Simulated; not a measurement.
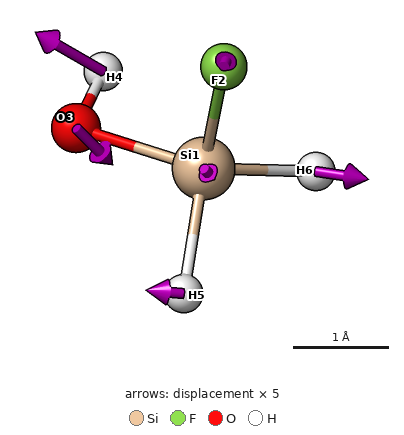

This is a relaxation of SiH3OF. The starting structure is drawn; purple arrows show the displacements, 5 times their true length. The two geometries are superimposed by the best rigid fit.

The picture is a ball-and-stick view, seen from a free direction.

The run prepares the start of a later molecular dynamics calculation, from a guessed geometry.

Theory: RKS r2SCANh-D4/def2-SVP.

Input file:
```yaml
crystal:
  periodic: [false, false, false]
  atoms:
    - { symbol: Si, position_ang: [0.0, 0.0, 0.0] }
    - { symbol: F, position_ang: [0.0, 0.0, 1.59] }
    - { symbol: O, position_ang: [1.5842, 0.0, -0.5594] }
    - { symbol: H, position_ang: [1.9006, -0.9521, -0.6761] }
    - { symbol: H, position_ang: [-0.6877, 1.1914, -0.4862] }
    - { symbol: H, position_ang: [-0.6877, -1.1914, -0.4862] }
basis:
  gaussian: { orbitals: def2-SVP }
hamiltonian:
  xc: r2scanh
  dispersion: d4
relax:
  f_tol: 0.02
  max_steps: 40
output:
  orbitals: {}
```

Launched with:
```bash
dft run input.yaml --threads 1 --pin off --max-ram 2048MiB --backend cpu --events-out ev --progress --plain --runs-dir out
```

### Describe the change and its energy.

H4 moves most after the best rigid fit: 0.19 Å. Largest moves by element: H 0.19 Å, O 0.14 Å, F 0.06 Å, Si 0.05 Å. Some distances before and after: O3–H4 1.010 → 0.961 Å, Si1–O3 1.680 → 1.645 Å, Si1–F2 1.590 → 1.620 Å, Si1–H6 1.459 → 1.485 Å. Bond angles that change, for instance: Si1–O3–H4 109.5° → 118.7°, H5–Si1–H6 109.5° → 113.4°, F2–Si1–H6 109.5° → 105.9°. Among other motions, groups turn about Si1–O3 by about 20°. After 6 geometry steps the energy has fallen by 13.2 kJ/mol. Largest force component: 2.1 eV/Å at the start, 0.0099 eV/Å at the end. The run took 16 s on 1 thread of Arm Neoverse V2, with other jobs on the host, peak memory 0.14 GiB.
